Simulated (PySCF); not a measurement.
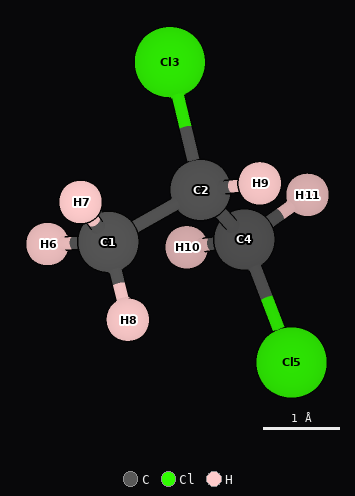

Figure 1. The structure as given in the input (ball-and-stick view, seen at a tilt; atoms are numbered from 1 in the order of the input).

## Two runs on C3H6Cl2

System: C3H6Cl2.
Method of run A: PBE0/def2-TZVP single-point energy, IEF-PCM cyclohexane (PySCF 2.14.0).

The geometry comes from this level: PBE0-D3(BJ)/def2-SVP. Text and figures count atoms from 1; the logs count them from 0 in places.

## Input file, run A
```
{"job": {"xc": "PBE0", "basis": "def2-TZVP", "solvent": "cyclohexane", "kind": "sp"}, "charge": 0, "multiplicity": 1}
C      1.085329     0.517597    -0.521831
C     -0.038420     0.340342     0.471976
Cl     0.631440    -0.071367     2.096422
C     -1.019140    -0.764419     0.125190
Cl    -1.902818    -0.383918    -1.380520
H      1.674268    -0.407833    -0.610461
H      1.756499     1.328756    -0.208406
H      0.666076     0.764434    -1.508579
H     -0.590340     1.281674     0.609762
H     -0.494576    -1.718140    -0.022276
H     -1.762892    -0.884458     0.922758
```

The first line tells a small driver script what to run in PySCF; the rest is the geometry in Å.

Command:
```bash
OMP_NUM_THREADS=1 python <driver script> task.json out
```

Hardware: 1 CPU thread, shared host.

## Output (run A)
```
coarse grid: 10232 points
cycle   1  E = -1037.9460023977  dE =  3.242e-01  |g| = 3.155e-01  |ddm| = 2.341e+00
cycle   2  E = -1037.9445163720  dE =  1.486e-03  |g| = 3.421e-01  |ddm| = 5.596e-01
cycle   3  E = -1037.9710047454  dE = -2.649e-02  |g| = 5.501e-02  |ddm| = 2.698e-01
cycle   4  E = -1037.9715602106  dE = -5.555e-04  |g| = 2.793e-02  |ddm| = 6.076e-02
cycle   5  E = -1037.9717497816  dE = -1.896e-04  |g| = 4.478e-03  |ddm| = 2.291e-02
cycle   6  E = -1037.9717544503  dE = -4.669e-06  |g| = 1.477e-03  |ddm| = 5.052e-03
final grid: 89352 points
cycle   7  E = -1037.9654310578  dE = -4.679e-05  |g| = 7.244e-03  |ddm| = 4.618e-02
cycle   8  E = -1037.9654247491  dE =  6.309e-06  |g| = 8.515e-03  |ddm| = 1.093e-02
cycle   9  E = -1037.9654425973  dE = -1.785e-05  |g| = 1.341e-03  |ddm| = 6.657e-03
cycle  10  E = -1037.9654429718  dE = -3.745e-07  |g| = 2.341e-04  |ddm| = 1.166e-03
cycle  11  E = -1037.9654429836  dE = -1.176e-08  |g| = 6.503e-05  |ddm| = 1.857e-04
cycle  12  E = -1037.9654429845  dE = -9.595e-10  |g| = 1.141e-05  |ddm| = 6.406e-05
converged SCF energy = -1037.9654429845
```

For run B the input was changed thus:
```diff
-"solvent": "cyclohexane"
```

Predict how the results change.

The total energy of run B is 1.4 kcal/mol higher: the change of the electrostatic solvation energy at this fixed geometry, without cavity or dispersion terms. The dipole moment goes from 0.56 to 0.52 D. The SCF takes 13 iterations against 12.

## Output (run B)
```
coarse grid: 10232 points
cycle   1  E = -1037.9426971247  dE =  3.273e-01  |g| = 3.196e-01  |ddm| = 2.343e+00
cycle   2  E = -1037.9396497770  dE =  3.047e-03  |g| = 3.564e-01  |ddm| = 5.976e-01
cycle   3  E = -1037.9685900035  dE = -2.894e-02  |g| = 6.074e-02  |ddm| = 3.000e-01
cycle   4  E = -1037.9692870778  dE = -6.971e-04  |g| = 2.969e-02  |ddm| = 6.697e-02
cycle   5  E = -1037.9695006589  dE = -2.136e-04  |g| = 4.866e-03  |ddm| = 2.526e-02
cycle   6  E = -1037.9695062291  dE = -5.570e-06  |g| = 1.561e-03  |ddm| = 6.041e-03
final grid: 89352 points
cycle   7  E = -1037.9631981683  dE = -4.662e-05  |g| = 7.277e-03  |ddm| = 4.626e-02
cycle   8  E = -1037.9631912072  dE =  6.961e-06  |g| = 8.698e-03  |ddm| = 1.127e-02
cycle   9  E = -1037.9632097394  dE = -1.853e-05  |g| = 1.436e-03  |ddm| = 7.094e-03
cycle  10  E = -1037.9632101779  dE = -4.385e-07  |g| = 2.495e-04  |ddm| = 1.322e-03
cycle  11  E = -1037.9632101914  dE = -1.344e-08  |g| = 6.926e-05  |ddm| = 2.105e-04
cycle  12  E = -1037.9632101925  dE = -1.100e-09  |g| = 1.341e-05  |ddm| = 7.331e-05
cycle  13  E = -1037.9632101925  dE = -3.934e-11  |g| = 4.264e-06  |ddm| = 1.404e-05
converged SCF energy = -1037.9632101925
```

## The two runs side by side

| quantity | run A | run B |
| --- | --- | --- |
| outcome | converged | converged |
| total energy (hartree) | −1037.965443 | −1037.963210 |
| HOMO (eV) | −8.51 | −8.54 |
| LUMO (eV) | 0.30 | 0.26 |
| dipole moment (D) | 0.56 | 0.52 |
| SCF iterations | 12 | 13 |
| basis functions | 203 | 203 |
| wall time (shared host) | 8.4 s | 8.8 s |

Hardware used for the timed runs behind this: one thread of Arm Neoverse V1. The machines were shared with other jobs.
